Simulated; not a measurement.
# States layer by layer in P/Cu(111)

The density of states of P/Cu(111), projected onto the atoms of each layer (PBE, 6 × 6 k-points in the plane). Symbols along the top name the layers, the dashed line is the Fermi level. The brightest or darkest 1 % of values share one colour.

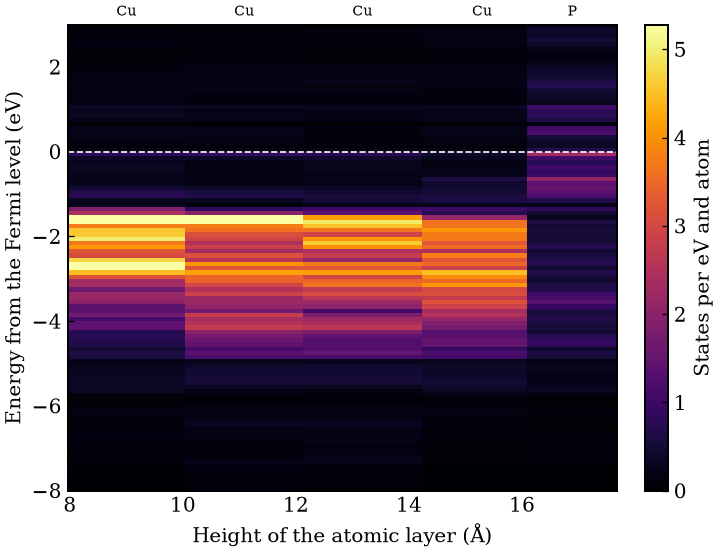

Within 1 eV of the Fermi level the P layer at 16.9 Å (one atom a cell, where full layers have four) has the most states, 1.00 per eV and atom, and the Cu layer at 13.2 Å the fewest, 0.24. There is one P atom to 22.6 Å² of surface. P sits on the upper face alone, in fcc hollows; whether it would rather sit elsewhere isn't told here. The lower face is bare. Only some of the empty bands were computed, so the map stops below the last of them and may lack states near its top.

Measured cost: 2.8 min on 4 threads of Arm Neoverse V1, shared host (relaxation of atoms and DOS, PBE, Cu16P, 17 atoms, k-mesh 6×6×1, cutoff 420 eV).
